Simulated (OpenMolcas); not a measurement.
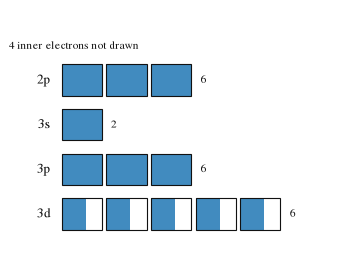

**Figure 1.** The outer shells of the leading configuration of the lowest level: a box for each of the 2l + 1 orbitals, shaded by the share of the shell that is filled, with the electron count at the right.

Multiconfigurational calculation: Co³⁺ complex (part 1 of 2)

System: Co³⁺ with 6 ligands (F; octahedron, 1.938 Å), embedded in K2NaGaF6 by model potentials and point charges, whose field is part of the energies.
Method: state-averaged CASSCF, active space 6 electrons in the shell 3d, basis ANO-RCC-VTZP on the metal and ANO-RCC-VDZP on the ligands, DKH2 scalar Hamiltonian, spin-orbit coupling by RASSI with atomic mean-field integrals (OpenMolcas).

The input:
```
&GATEWAY
Basis set
Co.ANO-RCC-VTZP.
Co1 0.0 0.0 0.0 Angstrom
End of basis
Basis set
F.ANO-RCC-VDZP.
L1 1.938000 0.000000 0.000000 Angstrom
L2 0.000000 1.938000 0.000000 Angstrom
L3 0.000000 0.000000 1.938000 Angstrom
End of basis
Basis set
Na.EMB-AIMP.Barandiaran.6s3p.1s1p.ECP.K2NaGaF6.
PseudoCharge
* 3 symmetry-unique lattice sites within 7.6 angstrom
End of basis
Basis set
K.EMB-AIMP.Barandiaran.0s.0s.ECP.K2NaGaF6.
PseudoCharge
* 16 symmetry-unique lattice sites within 7.6 angstrom
End of basis
Basis set
Na.EMB-AIMP.Barandiaran.0s.0s.ECP.K2NaGaF6.
PseudoCharge
* 4 symmetry-unique lattice sites within 7.6 angstrom
End of basis
Basis set
F.EMB-AIMP.Barandiaran.0s.0s.ECP.K2NaGaF6.
PseudoCharge
* 39 symmetry-unique lattice sites within 7.6 angstrom
End of basis
Basis set
Ga.EMB-AIMP.Barandiaran.0s.0s.ECP.K2NaGaF6.
PseudoCharge
* 6 symmetry-unique lattice sites within 7.6 angstrom
End of basis
Symmetry
XYZ
AngMom=0.0 0.0 0.0
AMFI
RICD
XField
1521 Angstrom 0
* Evjen-weighted lattice charges
&SEWARD
&RASSCF
FileOrb=start.orb
Symmetry=1
Spin=5
nActEl=6 0 0
Inactive=18 21
Ras2=5 0
CIRoot=5 5 1
SDav=5
CIMx=300
Iter=150 100
PrWF=0.3
OrbListing=Nothing
MaxOrb=0
LevShft=1.0
>>> COPY $Project.JobIph JOB001
&RASSCF
FileOrb=start.orb
Symmetry=1
Spin=3
nActEl=6 0 0
Inactive=18 21
Ras2=5 0
CIRoot=45 45 1
SDav=45
CIMx=300
Iter=150 100
PrWF=0.3
OrbListing=Nothing
MaxOrb=0
LevShft=1.0
>>> COPY $Project.JobIph JOB002
&RASSCF
FileOrb=start.orb
Symmetry=1
Spin=1
nActEl=6 0 0
Inactive=18 21
Ras2=5 0
CIRoot=50 50 1
SDav=50
CIMx=300
Iter=150 100
PrWF=0.3
OrbListing=Nothing
MaxOrb=0
LevShft=1.0
>>> COPY $Project.JobIph JOB003
&RASSI
NrOfJobIphs=3 5 45 50
1 2 3 4 5
1 2 3 4 5 6 7 8 9 10 11 12 13 14 15 16 17 18 19 20 21 22 23 24 25 26 27
28 29 30 31 32 33 34 35 36 37 38 39 40 41 42 43 44 45
1 2 3 4 5 6 7 8 9 10 11 12 13 14 15 16 17 18 19 20 21 22 23 24 25 26 27
28 29 30 31 32 33 34 35 36 37 38 39 40 41 42 43 44 45 46 47 48 49 50
IphNames
JOB001
JOB002
JOB003
EJob
SpinOrbit
DIPRint=1.0
SOCoupling=1000.0
Subsets=2
Property=9
'ANGMOM' 1 'ANGMOM' 2 'ANGMOM' 3 'MLTPL  1' 1 'MLTPL  1' 2 'MLTPL  1' 3
'AMFI' 1 'AMFI' 2 'AMFI' 3
SOProperty=3
'ANGMOM' 1 'ANGMOM' 2 'ANGMOM' 3
```

The file start.orb holds starting orbitals from an earlier step. A driver script formed the levels outside the program, from RASSI's spin-orbit matrix and the active-space energies, averaged over the components of each term or state.

Run as:
```bash
OMP_NUM_THREADS=1 MOLCAS_MEM=2457 MOLCAS_PROJECT=a pymolcas a.inp > a.log  # once for each step of the input, in one work folder
```

Log (extracts):
```
--- SEWARD ---
Basis set label: CO.ANO-RCC...6S5P3D2F1G.

      Electronic valence basis set:
      ------------------
      Associated Effective Charge  27.000000 au
      Associated Actual Charge     27.000000 au
      Nuclear Model: Point charge

      Shell  nPrim  nBasis  Cartesian Spherical Contaminant
         s      21       6        X
         p      15       5        X
         d      10       3                 X
         f       6       2                 X
         g       4       1                 X
                  Relativistic Douglas-Kroll-Hess integrals:
                    - DKH order of Hamiltonian: 2
                    - DKH order of Properties : 0
                  Atomic mean-field integrals
--- RASSCF ---
Wave function specifications:
      -----------------------------

      Number of closed shell electrons          78
      Number of electrons in active shells       6
      Max number of holes in RAS1 space          0
      Max nr of electrons in RAS3 space          0
      Number of inactive orbitals               39
      Number of active orbitals                  5
      Number of secondary orbitals             123
      Spin quantum number                      2.0
      State symmetry                             1
Orbital specifications:
      -----------------------

      Symmetry species                           1   2
                                                ag  au
      Frozen orbitals                            0   0
      Inactive orbitals                         18  21
      Active orbitals                            5   0
      RAS1 orbitals                              0   0
      RAS2 orbitals                              5   0
      RAS3 orbitals                              0   0
      Secondary orbitals                        61  62
      Deleted orbitals                           0   0
      Number of basis functions                 84  83
      Number of CSFs                             5
      Number of root(s) required                 5
      Iter CI   SX   CI       RASSCF       Energy    max ROT     max BLB   max BLB  Level Ln srch  Step   QN
          iter iter root      energy       change     param      element    value   shift minimum  type update
 Nr of preliminary CI iterations:   1
      Total energies have been shifted. Add                -1000.00 au
        1   1   12    0  -989.26027969    0.00E+00  -8.70E-02   21  27 1  4.67E-01*  1.55   0.00    SX    NO
        2   1   13    0  -990.21650071   -9.56E-01* -6.76E-02    9  22 2  1.44E-01*  1.09   0.00    SX    NO
        3   1   12    0  -990.37299249   -1.56E-01* -3.61E-02   21  24 2  6.18E-02*  0.94   0.00    SX    NO
        4   1   12    0  -990.39774155   -2.47E-02* -1.74E-02   21  24 2  3.24E-02*  0.90   0.00    SX    NO
        5   1   11    0  -990.40325438   -5.51E-03* -1.54E-02   21  24 2  1.81E-02*  0.88   1.96    LS   YES
        6   1   11    0  -990.40499171   -1.74E-03*  2.18E-03   21  24 2  5.21E-03*  0.87   1.08    QN   YES
        7   1   10    0  -990.40529031   -2.99E-04*  1.67E-03    5  33 2 -3.59E-03*  0.87   1.78    LS   YES
        8   1   10    0  -990.40536059   -7.03E-05* -7.74E-04    5  33 2 -2.42E-03*  0.87   1.01    QN   YES
        9   1    9    0  -990.40539307   -3.25E-05* -7.21E-04    6  34 2  1.62E-03*  0.87   1.20    QN   YES
       10   1    8    0  -990.40539979   -6.72E-06* -2.06E-04    4  32 2  3.23E-04*  0.87   1.18    QN   YES
       11   1    7    0  -990.40540058   -7.93E-07* -6.60E-05    6  44 2  9.12E-05   0.87   1.29    QN   YES
       12   1    7    0  -990.40540067   -9.16E-08* -1.66E-05    6  34 2 -3.74E-05   0.87   1.25    QN   YES
       13   1    6    0  -990.40540068   -1.15E-08* -6.24E-06    6  34 2 -1.52E-05   0.87   1.17    QN   YES
       14   1    4    0  -990.40540068   -1.24E-09   1.68E-06    6  44 2 -3.83E-06   0.87   1.21    QN   YES
      Convergence after 14 iterations
       15   1    4    0  -990.40540068   -2.49E-10   1.68E-06    6  34 2  9.85E-07   0.87   1.21    QN   YES
      Natural orbitals and occupation numbers for root  1
      sym 1:   1.000000   2.000000   1.000000   1.000000   1.000000
      Natural orbitals and occupation numbers for root  2
      sym 1:   1.000000   1.000000   1.000000   2.000000   1.000000
      Natural orbitals and occupation numbers for root  3
      sym 1:   2.000000   1.000000   1.000000   1.000000   1.000000
::    RASSCF root number  1 Total energy:  -1990.42398107
::    RASSCF root number  2 Total energy:  -1990.42398107
::    RASSCF root number  3 Total energy:  -1990.42398107
::    RASSCF root number  4 Total energy:  -1990.37753011
::    RASSCF root number  5 Total energy:  -1990.37753011
--- RASSCF ---
Wave function specifications:
      -----------------------------

      Number of closed shell electrons          78
      Number of electrons in active shells       6
      Max number of holes in RAS1 space          0
      Max nr of electrons in RAS3 space          0
      Number of inactive orbitals               39
      Number of active orbitals                  5
      Number of secondary orbitals             123
      Spin quantum number                      1.0
      State symmetry                             1
Orbital specifications:
      -----------------------

      Symmetry species                           1   2
                                                ag  au
      Frozen orbitals                            0   0
      Inactive orbitals                         18  21
      Active orbitals                            5   0
      RAS1 orbitals                              0   0
      RAS2 orbitals                              5   0
      RAS3 orbitals                              0   0
      Secondary orbitals                        61  62
      Deleted orbitals                           0   0
      Number of basis functions                 84  83
      Number of CSFs                            45
      Number of root(s) required                45
      Iter CI   SX   CI       RASSCF       Energy    max ROT     max BLB   max BLB  Level Ln srch  Step   QN
          iter iter root      energy       change     param      element    value   shift minimum  type update
 Nr of preliminary CI iterations:   1
      Total energies have been shifted. Add                -1000.00 au
        1   1    9    0  -990.23832204    0.00E+00  -1.22E-02   19  25 1 -2.14E-02*  0.89   0.00    SX    NO
        2   1   10    0  -990.24017544   -1.85E-03* -8.78E-03    9  34 2 -8.83E-03*  0.90   0.00    SX    NO
        3   1   10    0  -990.24072772   -5.52E-04* -4.50E-03   19  25 1 -4.97E-03*  0.89   0.00    SX    NO
        4   1    9    0  -990.24091210   -1.84E-04*  3.01E-03   12  23 1 -2.66E-03*  0.89   0.00    SX    NO
        5   1    9    0  -990.24097640   -6.43E-05*  4.09E-03   12  23 1 -1.48E-03*  0.89   2.38    LS   YES
        6   1    9    0  -990.24100894   -3.25E-05* -3.82E-04    9  34 2  2.23E-03*  0.89   1.01    QN   YES
        7   1    8    0  -990.24101229   -3.35E-06*  1.20E-04    9  34 2 -5.91E-04*  0.89   0.79    QN   YES
        8   1    7    0  -990.24101283   -5.42E-07* -9.46E-05   10  24 1 -2.40E-04*  0.89   1.38    QN   YES
        9   1    6    0  -990.24101292   -8.97E-08* -5.59E-05   10  24 1 -1.09E-04*  0.89   1.59    LS   YES
       10   1    6    0  -990.24101292   -3.07E-09   1.70E-05    7  32 2  7.98E-05   0.89   0.57    QN   YES
      Convergence after 10 iterations
       11   1    6    0  -990.24101293   -1.07E-08*  1.70E-05   10  24 1 -2.60E-05   0.89   0.57    QN   YES
      Natural orbitals and occupation numbers for root  1
      sym 1:   1.931663   1.931665   0.054857   1.044595   1.037219
      Natural orbitals and occupation numbers for root  2
      sym 1:   1.045124   1.931135   1.036617   1.931676   0.055449
      Natural orbitals and occupation numbers for root  3
      sym 1:   1.931136   1.045122   1.036618   1.931676   0.055447
::    RASSCF root number  1 Total energy:  -1990.35286015
::    RASSCF root number  2 Total energy:  -1990.35286015
::    RASSCF root number  3 Total energy:  -1990.35286015
::    RASSCF root number  4 Total energy:  -1990.33273090
::    RASSCF root number  5 Total energy:  -1990.33273090
::    RASSCF root number  6 Total energy:  -1990.33273090
::    RASSCF root number  7 Total energy:  -1990.31224590
::    RASSCF root number  8 Total energy:  -1990.31224590
::    RASSCF root number  9 Total energy:  -1990.31224590
::    RASSCF root number 10 Total energy:  -1990.30163200
::    RASSCF root number 11 Total energy:  -1990.30163200
::    RASSCF root number 12 Total energy:  -1990.30163200
::    RASSCF root number 13 Total energy:  -1990.29224911
::    RASSCF root number 14 Total energy:  -1990.29224911
::    RASSCF root number 15 Total energy:  -1990.29218372
::    RASSCF root number 16 Total energy:  -1990.29218372
::    RASSCF root number 17 Total energy:  -1990.29218372
::    RASSCF root number 18 Total energy:  -1990.26947525
::    RASSCF root number 19 Total energy:  -1990.26947525
::    RASSCF root number 20 Total energy:  -1990.26947525
::    RASSCF root number 21 Total energy:  -1990.26394764
::    RASSCF root number 22 Total energy:  -1990.25862252
::    RASSCF root number 23 Total energy:  -1990.25862252
::    RASSCF root number 24 Total energy:  -1990.25805563
::    RASSCF root number 25 Total energy:  -1990.25805563
::    RASSCF root number 26 Total energy:  -1990.25805563
::    RASSCF root number 27 Total energy:  -1990.23973919
::    RASSCF root number 28 Total energy:  -1990.23496753
::    RASSCF root number 29 Total energy:  -1990.23496753
::    RASSCF root number 30 Total energy:  -1990.23496752
--- RASSCF ---
Wave function specifications:
      -----------------------------

      Number of closed shell electrons          78
      Number of electrons in active shells       6
      Max number of holes in RAS1 space          0
      Max nr of electrons in RAS3 space          0
      Number of inactive orbitals               39
      Number of active orbitals                  5
      Number of secondary orbitals             123
      Spin quantum number                      0.0
      State symmetry                             1
Orbital specifications:
      -----------------------

      Symmetry species                           1   2
                                                ag  au
      Frozen orbitals                            0   0
      Inactive orbitals                         18  21
      Active orbitals                            5   0
      RAS1 orbitals                              0   0
      RAS2 orbitals                              5   0
      RAS3 orbitals                              0   0
      Secondary orbitals                        61  62
      Deleted orbitals                           0   0
      Number of basis functions                 84  83
      Number of CSFs                            50
      Number of root(s) required                50
      Iter CI   SX   CI       RASSCF       Energy    max ROT     max BLB   max BLB  Level Ln srch  Step   QN
          iter iter root      energy       change     param      element    value   shift minimum  type update
 Nr of preliminary CI iterations:   1
      Total energies have been shifted. Add                -1000.00 au
        1   1    9    0  -990.16026380    0.00E+00  -6.12E-03   20  26 1 -9.47E-03*  0.88   0.00    SX    NO
        2   1   10    0  -990.16079308   -5.29E-04*  4.35E-03   11  23 1 -3.82E-03*  0.88   0.00    SX    NO
        3   1    9    0  -990.16096610   -1.73E-04* -2.28E-03   20  26 1 -2.49E-03*  0.88   0.00    SX    NO
        4   1    9    0  -990.16102801   -6.19E-05* -1.53E-03   11  23 1 -1.35E-03*  0.88   0.00    SX    NO
        5   1    9    0  -990.16105093   -2.29E-05* -2.28E-03   20  26 1 -7.71E-04*  0.88   2.50    LS   YES
        6   1    8    0  -990.16106387   -1.29E-05* -1.83E-04    7  34 2  1.21E-03*  0.88   1.01    QN   YES
        7   1    8    0  -990.16106488   -1.01E-06* -6.35E-05    7  34 2 -3.66E-04*  0.88   0.77    QN   YES
        8   1    7    0  -990.16106507   -1.93E-07* -9.51E-05   10  24 1 -1.58E-04*  0.88   2.50    LS   YES
        9   1    8    0  -990.16106489    1.81E-07* -5.36E-05    7  34 2  5.13E-04*  0.88   0.20    LS   YES
       10   1    7    0  -990.16106507   -1.80E-07* -3.56E-05    7  34 2  2.16E-04*  0.88   1.34    QN   YES
       11   1    6    0  -990.16106511   -4.08E-08* -5.34E-05   10  24 1 -7.02E-05   0.88   2.50    LS   YES
       12   1    7    0  -990.16106507    3.97E-08*  3.03E-05    7  34 2 -2.50E-04*  0.88   0.19    LS   YES
       13   1    6    0  -990.16106511   -3.94E-08* -1.25E-05    8  32 2 -9.19E-05   0.88   1.31    QN   YES
       14   1    5    0  -990.16106512   -6.27E-09  -1.87E-05   10  24 1 -1.97E-05   0.88   2.50    LS   YES
      Convergence after 14 iterations
       15   1    5    0  -990.16106511    7.94E-09  -1.87E-05    7  34 2  1.09E-04*  0.88   2.50    LS   YES
      Natural orbitals and occupation numbers for root  1
      sym 1:   1.958616   1.958616   0.062077   1.958616   0.062077
      Natural orbitals and occupation numbers for root  2
      sym 1:   1.970864   1.004904   1.001075   1.969986   0.053171
      Natural orbitals and occupation numbers for root  3
      sym 1:   1.970858   1.969873   0.053287   1.005023   1.000958
::    RASSCF root number  1 Total energy:  -1990.34203640
::    RASSCF root number  2 Total energy:  -1990.30466847
::    RASSCF root number  3 Total energy:  -1990.30466847
::    RASSCF root number  4 Total energy:  -1990.30466847
::    RASSCF root number  5 Total energy:  -1990.27096084
::    RASSCF root number  6 Total energy:  -1990.27096084
::    RASSCF root number  7 Total energy:  -1990.27096084
::    RASSCF root number  8 Total energy:  -1990.25621273
::    RASSCF root number  9 Total energy:  -1990.25621273
::    RASSCF root number 10 Total energy:  -1990.24971278
::    RASSCF root number 11 Total energy:  -1990.24435437
::    RASSCF root number 12 Total energy:  -1990.24435437
::    RASSCF root number 13 Total energy:  -1990.24435437
::    RASSCF root number 14 Total energy:  -1990.23382035
::    RASSCF root number 15 Total energy:  -1990.23382035
::    RASSCF root number 16 Total energy:  -1990.23382035
::    RASSCF root number 17 Total energy:  -1990.23143046
::    RASSCF root number 18 Total energy:  -1990.21058026
::    RASSCF root number 19 Total energy:  -1990.21058026
::    RASSCF root number 20 Total energy:  -1990.21058025
::    RASSCF root number 21 Total energy:  -1990.20841174
::    RASSCF root number 22 Total energy:  -1990.20841173
::    RASSCF root number 23 Total energy:  -1990.20153912
::    RASSCF root number 24 Total energy:  -1990.20153912
::    RASSCF root number 25 Total energy:  -1990.20153912
::    RASSCF root number 26 Total energy:  -1990.18256248
::    RASSCF root number 27 Total energy:  -1990.16598653
::    RASSCF root number 28 Total energy:  -1990.16598653
::    RASSCF root number 29 Total energy:  -1990.16569576
::    RASSCF root number 30 Total energy:  -1990.15336782
```

(Continued in part 2.) Outcome of the run: converged.

Time and hardware: the OpenMolcas run behind this (15 atoms in its input) took 64 s of wall time on one thread of Arm Neoverse V1. The host was shared, so the time is rough.
